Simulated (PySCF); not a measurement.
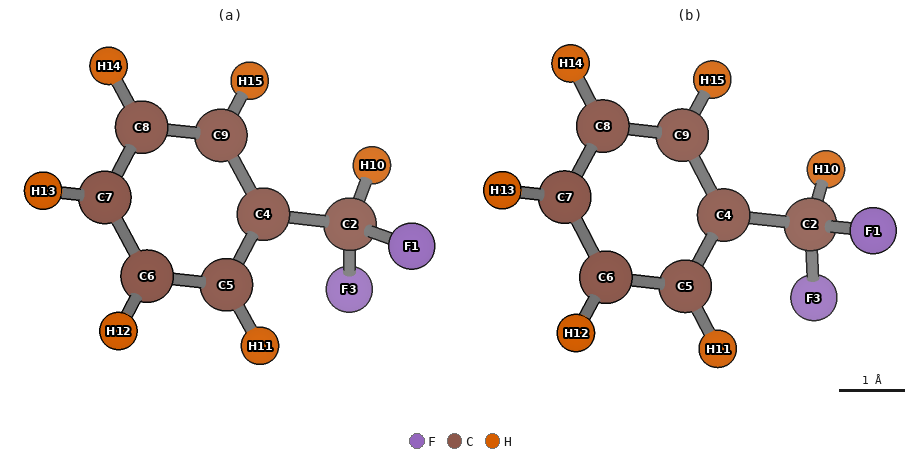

The structure of C7H6F2 before (left) and after (right) a relaxation, at one scale.

A ball-and-stick model, seen at a tilt.

The start comes from GFN2-xTB.

These are results of PBE0-D3(BJ)/def2-SVP geometry optimisation, gas phase in PySCF, not measurements. 

> Describe what moved and what it gained.

The atom that moves furthest after the best rigid fit is F1 (0.24 Å). By element the largest moves are F 0.24 Å, H 0.19 Å, C 0.05 Å. Near-neighbour distances that change, for instance: C5–H11 1.079 → 1.092 Å, C6–C7 1.385 → 1.396 Å, C4–C5 1.389 → 1.398 Å, C5–C6 1.383 → 1.391 Å. After 6 geometry steps the energy has fallen by 0.85 kcal/mol. Largest force component: 0.64 eV/Å at the start, 0.011 eV/Å at the end. The run took of the order of 70 core-seconds on a shared host.
